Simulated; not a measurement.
## Molecular dynamics of AlHF2 (part 1 of 2)

System: AlHF2.
Method: RKS LDA/def2-SVP.

It belongs to a series of runs on one base structure; here: dynamics from the start. Figures and captions count atoms from 1; the log counts them from 0 in places.

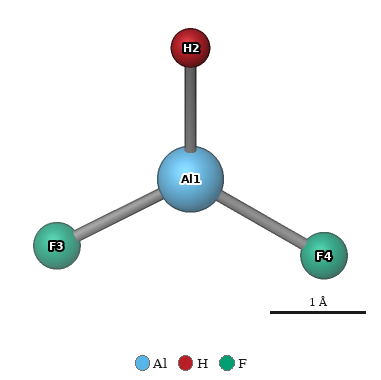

Fig. 1: The structure as given in the input (ball-and-stick view, seen at a tilt; atoms are numbered from 1 in the order of the input). Sticks mark near contacts. Bond lengths as drawn: Al–F 1.65 Å and Al–H 1.57 Å.

**The input**
```yaml
crystal:
  periodic: [false, false, false]
  atoms:
    - { symbol: Al, position_ang: [0.0, 0.0, 0.003585] }
    - { symbol: H, position_ang: [0.0, 0.0, 1.577657] }
    - { symbol: F, position_ang: [1.409755, 0.0, -0.855621] }
    - { symbol: F, position_ang: [-1.409755, 0.0, -0.855621] }
basis:
  gaussian: { orbitals: def2-SVP }
hamiltonian:
  xc: lda
md:
  timestep: 0.25
  n_steps: 150
  ensemble: nvt_nose_hoover
  temperature: 300.0
  initial_velocities: maxwell_boltzmann
  seed: 297493
  temperature_schedule:
    - { n_steps: 37, end_temperature: 300.0 }
    - { n_steps: 113, end_temperature: 600.0 }
```

Launched with:
```bash
dft run input.yaml --threads 1 --pin off --max-ram 2048MiB --backend cpu --events-out ev --progress --plain --runs-dir out
```

**What the program printed**
```
Engine: dft, x86_64-unknown-linux-gnu
Functional definition: SPW92
  exchange = slater_x
  correlation = pw_c
547 factors; their error is unknown
mean field evaluation 1: about -11976.8241 eV, gradient 4.8e1 eV
mean field evaluation 2: about -11959.2506 eV, gradient 1.2e2 eV
mean field evaluation 4: about -11980.5781 eV, gradient 1.9e0 eV
mean field evaluation 8: about -11980.5564 eV, gradient 8.1e-3 eV
mean field -11980.55640159 eV, -440.2773270455 hartree, gradient 5.8e-6 eV, S^2 0.000000; 0 other end points of the search recorded, 0 dependent functions left out
the calculation of the forces begins
reference -11980.55643541 eV, -440.2773282884 hartree; 16, 16 occupied and 35, 35 virtual orbitals, 547 factors
md step     0: t =     0.00 fs  T =   300.0 K (target 300.0 K)  F+E_penalty+E_count = -11980.55640159 eV  E_kin = 0.077556 eV  conserved = -11980.47884559 eV  (24 SCF iters)
these checks for a lower state are left out or cut short: starts, cluster_reference, orbital_swaps, neighbouring_geometries, increment
547 factors; their error is unknown
mean field evaluation 16: about -11980.5915 eV, gradient 1.8e-1 eV
mean field -11980.55619448 eV, -440.2773194347 hartree, gradient 8.5e-6 eV, S^2 0.000000; 0 other end points of the search recorded, 0 dependent functions left out
the calculation of the forces begins
reference -11980.55622829 eV, -440.2773206771 hartree; 16, 16 occupied and 35, 35 virtual orbitals, 547 factors
md step     1: t =     0.25 fs  T =   299.2 K (target 300.0 K)  F+E_penalty+E_count = -11980.55619448 eV  E_kin = 0.077349 eV  conserved = -11980.47884529 eV  (20 SCF iters)
[... from here on the SCF iterations and repeated set-up lines of each step are left out, up to the last step ...]
md step     2: t =     0.50 fs  T =   297.0 K (target 300.0 K)  F+E_penalty+E_count = -11980.55562171 eV  E_kin = 0.076777 eV  conserved = -11980.47884429 eV  (20 SCF iters)
md step     3: t =     0.75 fs  T =   293.4 K (target 300.0 K)  F+E_penalty+E_count = -11980.55469820 eV  E_kin = 0.075855 eV  conserved = -11980.47884276 eV  (20 SCF iters)
md step     4: t =     1.00 fs  T =   288.6 K (target 300.0 K)  F+E_penalty+E_count = -11980.55344847 eV  E_kin = 0.074608 eV  conserved = -11980.47884085 eV  (20 SCF iters)
md step     5: t =     1.25 fs  T =   282.6 K (target 300.0 K)  F+E_penalty+E_count = -11980.55190558 eV  E_kin = 0.073067 eV  conserved = -11980.47883824 eV  (20 SCF iters)
md step     6: t =     1.50 fs  T =   275.7 K (target 300.0 K)  F+E_penalty+E_count = -11980.55011132 eV  E_kin = 0.071276 eV  conserved = -11980.47883519 eV  (20 SCF iters)
md step     7: t =     1.75 fs  T =   268.0 K (target 300.0 K)  F+E_penalty+E_count = -11980.54811402 eV  E_kin = 0.069283 eV  conserved = -11980.47883182 eV  (20 SCF iters)
md step     8: t =     2.00 fs  T =   259.7 K (target 300.0 K)  F+E_penalty+E_count = -11980.54596714 eV  E_kin = 0.067140 eV  conserved = -11980.47882824 eV  (20 SCF iters)
md step     9: t =     2.25 fs  T =   251.1 K (target 300.0 K)  F+E_penalty+E_count = -11980.54372723 eV  E_kin = 0.064904 eV  conserved = -11980.47882461 eV  (20 SCF iters)
md step    10: t =     2.50 fs  T =   242.3 K (target 300.0 K)  F+E_penalty+E_count = -11980.54145179 eV  E_kin = 0.062632 eV  conserved = -11980.47882106 eV  (20 SCF iters)
md step    11: t =     2.75 fs  T =   233.6 K (target 300.0 K)  F+E_penalty+E_count = -11980.53919692 eV  E_kin = 0.060381 eV  conserved = -11980.47881774 eV  (17 SCF iters)
md step    12: t =     3.00 fs  T =   225.1 K (target 300.0 K)  F+E_penalty+E_count = -11980.53701508 eV  E_kin = 0.058203 eV  conserved = -11980.47881479 eV  (17 SCF iters)
md step    13: t =     3.25 fs  T =   217.2 K (target 300.0 K)  F+E_penalty+E_count = -11980.53495284 eV  E_kin = 0.056144 eV  conserved = -11980.47881234 eV  (17 SCF iters)
md step    14: t =     3.50 fs  T =   209.8 K (target 300.0 K)  F+E_penalty+E_count = -11980.53304905 eV  E_kin = 0.054244 eV  conserved = -11980.47881047 eV  (17 SCF iters)
md step    15: t =     3.75 fs  T =   203.2 K (target 300.0 K)  F+E_penalty+E_count = -11980.53133317 eV  E_kin = 0.052530 eV  conserved = -11980.47880927 eV  (17 SCF iters)
md step    16: t =     4.00 fs  T =   197.4 K (target 300.0 K)  F+E_penalty+E_count = -11980.52982420 eV  E_kin = 0.051023 eV  conserved = -11980.47880878 eV  (17 SCF iters)
md step    17: t =     4.25 fs  T =   192.4 K (target 300.0 K)  F+E_penalty+E_count = -11980.52853004 eV  E_kin = 0.049730 eV  conserved = -11980.47880899 eV  (17 SCF iters)
md step    18: t =     4.50 fs  T =   188.2 K (target 300.0 K)  F+E_penalty+E_count = -11980.52744744 eV  E_kin = 0.048649 eV  conserved = -11980.47880988 eV  (17 SCF iters)
md step    19: t =     4.75 fs  T =   184.8 K (target 300.0 K)  F+E_penalty+E_count = -11980.52656247 eV  E_kin = 0.047764 eV  conserved = -11980.47881138 eV  (17 SCF iters)
md step    20: t =     5.00 fs  T =   182.0 K (target 300.0 K)  F+E_penalty+E_count = -11980.52585152 eV  E_kin = 0.047053 eV  conserved = -11980.47881340 eV  (17 SCF iters)
md step    21: t =     5.25 fs  T =   179.8 K (target 300.0 K)  F+E_penalty+E_count = -11980.52528275 eV  E_kin = 0.046484 eV  conserved = -11980.47881582 eV  (17 SCF iters)
md step    22: t =     5.50 fs  T =   178.0 K (target 300.0 K)  F+E_penalty+E_count = -11980.52481790 eV  E_kin = 0.046019 eV  conserved = -11980.47881851 eV  (17 SCF iters)
md step    23: t =     5.75 fs  T =   176.4 K (target 300.0 K)  F+E_penalty+E_count = -11980.52441434 eV  E_kin = 0.045616 eV  conserved = -11980.47882134 eV  (17 SCF iters)
md step    24: t =     6.00 fs  T =   175.0 K (target 300.0 K)  F+E_penalty+E_count = -11980.52402726 eV  E_kin = 0.045229 eV  conserved = -11980.47882415 eV  (20 SCF iters)
md step    25: t =     6.25 fs  T =   173.3 K (target 300.0 K)  F+E_penalty+E_count = -11980.52361189 eV  E_kin = 0.044814 eV  conserved = -11980.47882681 eV  (23 SCF iters)
md step    26: t =     6.50 fs  T =   171.5 K (target 300.0 K)  F+E_penalty+E_count = -11980.52312559 eV  E_kin = 0.044329 eV  conserved = -11980.47882921 eV  (20 SCF iters)
md step    27: t =     6.75 fs  T =   169.2 K (target 300.0 K)  F+E_penalty+E_count = -11980.52252978 eV  E_kin = 0.043734 eV  conserved = -11980.47883126 eV  (20 SCF iters)
md step    28: t =     7.00 fs  T =   166.3 K (target 300.0 K)  F+E_penalty+E_count = -11980.52179130 eV  E_kin = 0.042998 eV  conserved = -11980.47883266 eV  (20 SCF iters)
md step    29: t =     7.25 fs  T =   162.8 K (target 300.0 K)  F+E_penalty+E_count = -11980.52088459 eV  E_kin = 0.042094 eV  conserved = -11980.47883374 eV  (20 SCF iters)
md step    30: t =     7.50 fs  T =   158.6 K (target 300.0 K)  F+E_penalty+E_count = -11980.51979146 eV  E_kin = 0.041005 eV  conserved = -11980.47883437 eV  (20 SCF iters)
md step    31: t =     7.75 fs  T =   153.6 K (target 300.0 K)  F+E_penalty+E_count = -11980.51850210 eV  E_kin = 0.039720 eV  conserved = -11980.47883437 eV  (20 SCF iters)
md step    32: t =     8.00 fs  T =   147.9 K (target 300.0 K)  F+E_penalty+E_count = -11980.51701560 eV  E_kin = 0.038238 eV  conserved = -11980.47883383 eV  (20 SCF iters)
md step    33: t =     8.25 fs  T =   141.4 K (target 300.0 K)  F+E_penalty+E_count = -11980.51533939 eV  E_kin = 0.036567 eV  conserved = -11980.47883280 eV  (20 SCF iters)
md step    34: t =     8.50 fs  T =   134.3 K (target 300.0 K)  F+E_penalty+E_count = -11980.51348890 eV  E_kin = 0.034723 eV  conserved = -11980.47883131 eV  (20 SCF iters)
md step    35: t =     8.75 fs  T =   126.6 K (target 300.0 K)  F+E_penalty+E_count = -11980.51148680 eV  E_kin = 0.032727 eV  conserved = -11980.47882944 eV  (20 SCF iters)
md step    36: t =     9.00 fs  T =   118.4 K (target 300.0 K)  F+E_penalty+E_count = -11980.50936208 eV  E_kin = 0.030609 eV  conserved = -11980.47882724 eV  (20 SCF iters)
md step    37: t =     9.25 fs  T =   109.9 K (target 300.0 K)  F+E_penalty+E_count = -11980.50714894 eV  E_kin = 0.028402 eV  conserved = -11980.47882479 eV  (17 SCF iters)
md step    38: t =     9.50 fs  T =   101.1 K (target 301.3 K)  F+E_penalty+E_count = -11980.50488562 eV  E_kin = 0.026146 eV  conserved = -11980.47882219 eV  (17 SCF iters)
md step    39: t =     9.75 fs  T =    92.4 K (target 304.0 K)  F+E_penalty+E_count = -11980.50261311 eV  E_kin = 0.023880 eV  conserved = -11980.47881949 eV  (17 SCF iters)
md step    40: t =    10.00 fs  T =    83.7 K (target 306.6 K)  F+E_penalty+E_count = -11980.50037393 eV  E_kin = 0.021647 eV  conserved = -11980.47881679 eV  (17 SCF iters)
md step    41: t =    10.25 fs  T =    75.4 K (target 309.3 K)  F+E_penalty+E_count = -11980.49821087 eV  E_kin = 0.019491 eV  conserved = -11980.47881415 eV  (17 SCF iters)
md step    42: t =    10.50 fs  T =    67.5 K (target 311.9 K)  F+E_penalty+E_count = -11980.49616581 eV  E_kin = 0.017451 eV  conserved = -11980.47881164 eV  (17 SCF iters)
md step    43: t =    10.75 fs  T =    60.2 K (target 314.6 K)  F+E_penalty+E_count = -11980.49427863 eV  E_kin = 0.015570 eV  conserved = -11980.47880932 eV  (17 SCF iters)
md step    44: t =    11.00 fs  T =    53.7 K (target 317.3 K)  F+E_penalty+E_count = -11980.49258617 eV  E_kin = 0.013883 eV  conserved = -11980.47880725 eV  (17 SCF iters)
md step    45: t =    11.25 fs  T =    48.1 K (target 319.9 K)  F+E_penalty+E_count = -11980.49112141 eV  E_kin = 0.012422 eV  conserved = -11980.47880548 eV  (17 SCF iters)
md step    46: t =    11.50 fs  T =    43.4 K (target 322.6 K)  F+E_penalty+E_count = -11980.48991260 eV  E_kin = 0.011218 eV  conserved = -11980.47880404 eV  (17 SCF iters)
md step    47: t =    11.75 fs  T =    39.8 K (target 325.2 K)  F+E_penalty+E_count = -11980.48898272 eV  E_kin = 0.010292 eV  conserved = -11980.47880297 eV  (17 SCF iters)
md step    48: t =    12.00 fs  T =    37.4 K (target 327.9 K)  F+E_penalty+E_count = -11980.48834888 eV  E_kin = 0.009661 eV  conserved = -11980.47880229 eV  (17 SCF iters)
md step    49: t =    12.25 fs  T =    36.1 K (target 330.5 K)  F+E_penalty+E_count = -11980.48802200 eV  E_kin = 0.009337 eV  conserved = -11980.47880201 eV  (17 SCF iters)
md step    50: t =    12.50 fs  T =    36.1 K (target 333.2 K)  F+E_penalty+E_count = -11980.48800656 eV  E_kin = 0.009324 eV  conserved = -11980.47880215 eV  (16 SCF iters)
md step    51: t =    12.75 fs  T =    37.2 K (target 335.8 K)  F+E_penalty+E_count = -11980.48830046 eV  E_kin = 0.009620 eV  conserved = -11980.47880269 eV  (23 SCF iters)
md step    52: t =    13.00 fs  T =    39.5 K (target 338.5 K)  F+E_penalty+E_count = -11980.48889507 eV  E_kin = 0.010216 eV  conserved = -11980.47880363 eV  (17 SCF iters)
md step    53: t =    13.25 fs  T =    42.9 K (target 341.2 K)  F+E_penalty+E_count = -11980.48977542 eV  E_kin = 0.011099 eV  conserved = -11980.47880495 eV  (17 SCF iters)
md step    54: t =    13.50 fs  T =    47.4 K (target 343.8 K)  F+E_penalty+E_count = -11980.49092045 eV  E_kin = 0.012246 eV  conserved = -11980.47880662 eV  (17 SCF iters)
md step    55: t =    13.75 fs  T =    52.7 K (target 346.5 K)  F+E_penalty+E_count = -11980.49230350 eV  E_kin = 0.013631 eV  conserved = -11980.47880862 eV  (17 SCF iters)
md step    56: t =    14.00 fs  T =    58.9 K (target 349.1 K)  F+E_penalty+E_count = -11980.49389281 eV  E_kin = 0.015223 eV  conserved = -11980.47881088 eV  (17 SCF iters)
md step    57: t =    14.25 fs  T =    65.7 K (target 351.8 K)  F+E_penalty+E_count = -11980.49565230 eV  E_kin = 0.016986 eV  conserved = -11980.47881338 eV  (17 SCF iters)
md step    58: t =    14.50 fs  T =    73.0 K (target 354.4 K)  F+E_penalty+E_count = -11980.49754234 eV  E_kin = 0.018880 eV  conserved = -11980.47881604 eV  (17 SCF iters)
md step    59: t =    14.75 fs  T =    80.7 K (target 357.1 K)  F+E_penalty+E_count = -11980.49952074 eV  E_kin = 0.020863 eV  conserved = -11980.47881881 eV  (17 SCF iters)
md step    60: t =    15.00 fs  T =    88.5 K (target 359.7 K)  F+E_penalty+E_count = -11980.50154375 eV  E_kin = 0.022891 eV  conserved = -11980.47882160 eV  (19 SCF iters)
md step    61: t =    15.25 fs  T =    96.4 K (target 362.4 K)  F+E_penalty+E_count = -11980.50356730 eV  E_kin = 0.024921 eV  conserved = -11980.47882435 eV  (19 SCF iters)
md step    62: t =    15.50 fs  T =   104.1 K (target 365.0 K)  F+E_penalty+E_count = -11980.50554813 eV  E_kin = 0.026910 eV  conserved = -11980.47882697 eV  (19 SCF iters)
md step    63: t =    15.75 fs  T =   111.5 K (target 367.7 K)  F+E_penalty+E_count = -11980.50744513 eV  E_kin = 0.028816 eV  conserved = -11980.47882939 eV  (19 SCF iters)
md step    64: t =    16.00 fs  T =   118.4 K (target 370.4 K)  F+E_penalty+E_count = -11980.50922066 eV  E_kin = 0.030602 eV  conserved = -11980.47883157 eV  (19 SCF iters)
md step    65: t =    16.25 fs  T =   124.7 K (target 373.0 K)  F+E_penalty+E_count = -11980.51084160 eV  E_kin = 0.032234 eV  conserved = -11980.47883333 eV  (19 SCF iters)
md step    66: t =    16.50 fs  T =   130.3 K (target 375.7 K)  F+E_penalty+E_count = -11980.51228086 eV  E_kin = 0.033687 eV  conserved = -11980.47883466 eV  (19 SCF iters)
md step    67: t =    16.75 fs  T =   135.1 K (target 378.3 K)  F+E_penalty+E_count = -11980.51351826 eV  E_kin = 0.034938 eV  conserved = -11980.47883551 eV  (19 SCF iters)
md step    68: t =    17.00 fs  T =   139.2 K (target 381.0 K)  F+E_penalty+E_count = -11980.51454145 eV  E_kin = 0.035977 eV  conserved = -11980.47883581 eV  (19 SCF iters)
md step    69: t =    17.25 fs  T =   142.3 K (target 383.6 K)  F+E_penalty+E_count = -11980.51534652 eV  E_kin = 0.036799 eV  conserved = -11980.47883548 eV  (19 SCF iters)
md step    70: t =    17.50 fs  T =   144.7 K (target 386.3 K)  F+E_penalty+E_count = -11980.51593873 eV  E_kin = 0.037410 eV  conserved = -11980.47883466 eV  (19 SCF iters)
md step    71: t =    17.75 fs  T =   146.3 K (target 388.9 K)  F+E_penalty+E_count = -11980.51633206 eV  E_kin = 0.037823 eV  conserved = -11980.47883327 eV  (19 SCF iters)
md step    72: t =    18.00 fs  T =   147.2 K (target 391.6 K)  F+E_penalty+E_count = -11980.51654949 eV  E_kin = 0.038060 eV  conserved = -11980.47883158 eV  (19 SCF iters)
md step    73: t =    18.25 fs  T =   147.6 K (target 394.2 K)  F+E_penalty+E_count = -11980.51662133 eV  E_kin = 0.038153 eV  conserved = -11980.47882926 eV  (19 SCF iters)
md step    74: t =    18.50 fs  T =   147.5 K (target 396.9 K)  F+E_penalty+E_count = -11980.51658541 eV  E_kin = 0.038139 eV  conserved = -11980.47882658 eV  (19 SCF iters)
md step    75: t =    18.75 fs  T =   147.2 K (target 399.6 K)  F+E_penalty+E_count = -11980.51648484 eV  E_kin = 0.038061 eV  conserved = -11980.47882366 eV  (19 SCF iters)
md step    76: t =    19.00 fs  T =   146.9 K (target 402.2 K)  F+E_penalty+E_count = -11980.51636639 eV  E_kin = 0.037965 eV  conserved = -11980.47882064 eV  (23 SCF iters)
md step    77: t =    19.25 fs  T =   146.6 K (target 404.9 K)  F+E_penalty+E_count = -11980.51627846 eV  E_kin = 0.037900 eV  conserved = -11980.47881764 eV  (20 SCF iters)
md step    78: t =    19.50 fs  T =   146.7 K (target 407.5 K)  F+E_penalty+E_count = -11980.51626884 eV  E_kin = 0.037913 eV  conserved = -11980.47881483 eV  (17 SCF iters)
md step    79: t =    19.75 fs  T =   147.2 K (target 410.2 K)  F+E_penalty+E_count = -11980.51638246 eV  E_kin = 0.038050 eV  conserved = -11980.47881233 eV  (17 SCF iters)
md step    80: t =    20.00 fs  T =   148.3 K (target 412.8 K)  F+E_penalty+E_count = -11980.51665905 eV  E_kin = 0.038349 eV  conserved = -11980.47881029 eV  (17 SCF iters)
md step    81: t =    20.25 fs  T =   150.3 K (target 415.5 K)  F+E_penalty+E_count = -11980.51713114 eV  E_kin = 0.038845 eV  conserved = -11980.47880882 eV  (17 SCF iters)
md step    82: t =    20.50 fs  T =   153.0 K (target 418.1 K)  F+E_penalty+E_count = -11980.51782224 eV  E_kin = 0.039559 eV  conserved = -11980.47880800 eV  (17 SCF iters)
md step    83: t =    20.75 fs  T =   156.7 K (target 420.8 K)  F+E_penalty+E_count = -11980.51874546 eV  E_kin = 0.040505 eV  conserved = -11980.47880790 eV  (17 SCF iters)
md step    84: t =    21.00 fs  T =   161.2 K (target 423.5 K)  F+E_penalty+E_count = -11980.51990262 eV  E_kin = 0.041685 eV  conserved = -11980.47880853 eV  (17 SCF iters)
md step    85: t =    21.25 fs  T =   166.7 K (target 426.1 K)  F+E_penalty+E_count = -11980.52128392 eV  E_kin = 0.043090 eV  conserved = -11980.47880988 eV  (17 SCF iters)
md step    86: t =    21.50 fs  T =   172.9 K (target 428.8 K)  F+E_penalty+E_count = -11980.52286813 eV  E_kin = 0.044699 eV  conserved = -11980.47881191 eV  (17 SCF iters)
md step    87: t =    21.75 fs  T =   179.8 K (target 431.4 K)  F+E_penalty+E_count = -11980.52462345 eV  E_kin = 0.046479 eV  conserved = -11980.47881452 eV  (17 SCF iters)
md step    88: t =    22.00 fs  T =   187.2 K (target 434.1 K)  F+E_penalty+E_count = -11980.52650872 eV  E_kin = 0.048391 eV  conserved = -11980.47881756 eV  (17 SCF iters)
md step    89: t =    22.25 fs  T =   194.9 K (target 436.7 K)  F+E_penalty+E_count = -11980.52847541 eV  E_kin = 0.050385 eV  conserved = -11980.47882099 eV  (17 SCF iters)
md step    90: t =    22.50 fs  T =   202.7 K (target 439.4 K)  F+E_penalty+E_count = -11980.53046938 eV  E_kin = 0.052407 eV  conserved = -11980.47882460 eV  (20 SCF iters)
md step    91: t =    22.75 fs  T =   210.4 K (target 442.0 K)  F+E_penalty+E_count = -11980.53243341 eV  E_kin = 0.054402 eV  conserved = -11980.47882825 eV  (20 SCF iters)
md step    92: t =    23.00 fs  T =   217.8 K (target 444.7 K)  F+E_penalty+E_count = -11980.53430952 eV  E_kin = 0.056310 eV  conserved = -11980.47883179 eV  (20 SCF iters)
md step    93: t =    23.25 fs  T =   224.6 K (target 447.3 K)  F+E_penalty+E_count = -11980.53604138 eV  E_kin = 0.058075 eV  conserved = -11980.47883508 eV  (20 SCF iters)
md step    94: t =    23.50 fs  T =   230.7 K (target 450.0 K)  F+E_penalty+E_count = -11980.53757649 eV  E_kin = 0.059646 eV  conserved = -11980.47883799 eV  (20 SCF iters)
md step    95: t =    23.75 fs  T =   235.9 K (target 452.7 K)  F+E_penalty+E_count = -11980.53886815 eV  E_kin = 0.060975 eV  conserved = -11980.47884043 eV  (20 SCF iters)
md step    96: t =    24.00 fs  T =   239.9 K (target 455.3 K)  F+E_penalty+E_count = -11980.53987691 eV  E_kin = 0.062024 eV  conserved = -11980.47884213 eV  (20 SCF iters)
md step    97: t =    24.25 fs  T =   242.8 K (target 458.0 K)  F+E_penalty+E_count = -11980.54057260 eV  E_kin = 0.062760 eV  conserved = -11980.47884340 eV  (20 SCF iters)
md step    98: t =    24.50 fs  T =   244.3 K (target 460.6 K)  F+E_penalty+E_count = -11980.54093411 eV  E_kin = 0.063164 eV  conserved = -11980.47884413 eV  (20 SCF iters)
md step    99: t =    24.75 fs  T =   244.6 K (target 463.3 K)  F+E_penalty+E_count = -11980.54095026 eV  E_kin = 0.063224 eV  conserved = -11980.47884415 eV  (20 SCF iters)
md step   100: t =    25.00 fs  T =   243.5 K (target 465.9 K)  F+E_penalty+E_count = -11980.54062021 eV  E_kin = 0.062938 eV  conserved = -11980.47884355 eV  (20 SCF iters)
md step   101: t =    25.25 fs  T =   241.0 K (target 468.6 K)  F+E_penalty+E_count = -11980.53995272 eV  E_kin = 0.062315 eV  conserved = -11980.47884238 eV  (23 SCF iters)
md step   102: t =    25.50 fs  T =   237.4 K (target 471.2 K)  F+E_penalty+E_count = -11980.53896568 eV  E_kin = 0.061374 eV  conserved = -11980.47884071 eV  (20 SCF iters)
md step   103: t =    25.75 fs  T =   232.6 K (target 473.9 K)  F+E_penalty+E_count = -11980.53768516 eV  E_kin = 0.060139 eV  conserved = -11980.47883859 eV  (20 SCF iters)
md step   104: t =    26.00 fs  T =   226.8 K (target 476.5 K)  F+E_penalty+E_count = -11980.53614434 eV  E_kin = 0.058643 eV  conserved = -11980.47883611 eV  (20 SCF iters)
md step   105: t =    26.25 fs  T =   220.2 K (target 479.2 K)  F+E_penalty+E_count = -11980.53438224 eV  E_kin = 0.056926 eV  conserved = -11980.47883336 eV  (20 SCF iters)
md step   106: t =    26.50 fs  T =   212.9 K (target 481.9 K)  F+E_penalty+E_count = -11980.53244234 eV  E_kin = 0.055030 eV  conserved = -11980.47883043 eV  (20 SCF iters)
md step   107: t =    26.75 fs  T =   205.0 K (target 484.5 K)  F+E_penalty+E_count = -11980.53037123 eV  E_kin = 0.053002 eV  conserved = -11980.47882740 eV  (20 SCF iters)
md step   108: t =    27.00 fs  T =   196.9 K (target 487.2 K)  F+E_penalty+E_count = -11980.52821720 eV  E_kin = 0.050890 eV  conserved = -11980.47882435 eV  (20 SCF iters)
md step   109: t =    27.25 fs  T =   188.5 K (target 489.8 K)  F+E_penalty+E_count = -11980.52602885 eV  E_kin = 0.048743 eV  conserved = -11980.47882137 eV  (20 SCF iters)
md step   110: t =    27.50 fs  T =   180.3 K (target 492.5 K)  F+E_penalty+E_count = -11980.52385384 eV  E_kin = 0.046607 eV  conserved = -11980.47881853 eV  (20 SCF iters)
md step   111: t =    27.75 fs  T =   172.2 K (target 495.1 K)  F+E_penalty+E_count = -11980.52173764 eV  E_kin = 0.044529 eV  conserved = -11980.47881590 eV  (20 SCF iters)
md step   112: t =    28.00 fs  T =   164.6 K (target 497.8 K)  F+E_penalty+E_count = -11980.51972249 eV  E_kin = 0.042550 eV  conserved = -11980.47881353 eV  (20 SCF iters)
```

Timing: the LDA/def2-SVP dynamics run behind this (4 atoms in its input) needed 36 s of wall time on one thread of Intel Xeon 6975P-C (Granite Rapids), with a peak memory of 0.13 GiB. The host was shared with other jobs. The program was a development build.
